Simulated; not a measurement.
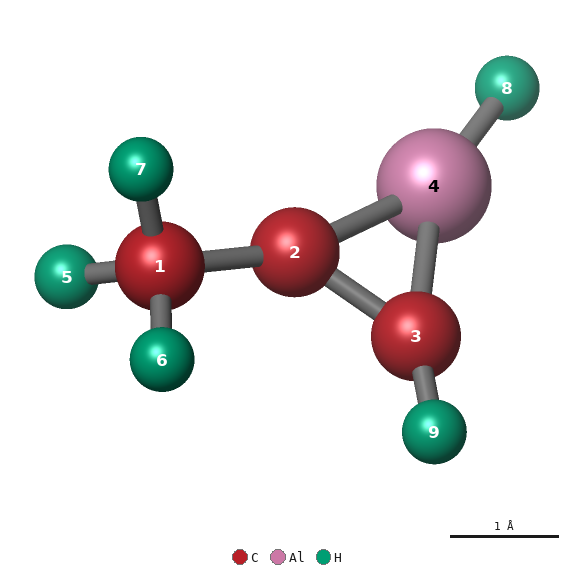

Orthographic view with a scale bar. Computed geometry: PBE0-D4/def2-TZVP optimisation. No frequency run is at hand to confirm it as a minimum.

Reconstruct the coordinates (Å) as seen: x to the right, y up, z towards the viewer, origin at the mean of the atomic positions.

```xyz
9
C3H5Al
C   -1.21  -0.03   0.69
C    0.04   0.10  -0.10
C    1.16  -0.68  -0.09
Al   1.33   0.71  -1.29
H   -2.08  -0.13   0.02
H   -1.19  -0.90   1.36
H   -1.39   0.87   1.28
H    2.01   1.62  -2.38
H    1.33  -1.57   0.52
```

Run time: a run of the PBE-D4/def2-TZVPP calculation behind this (9 atoms in its input) took 1.6 s of wall time on 2 threads of Intel Xeon Platinum 8488C. The host was shared with other jobs. The program was a development build.
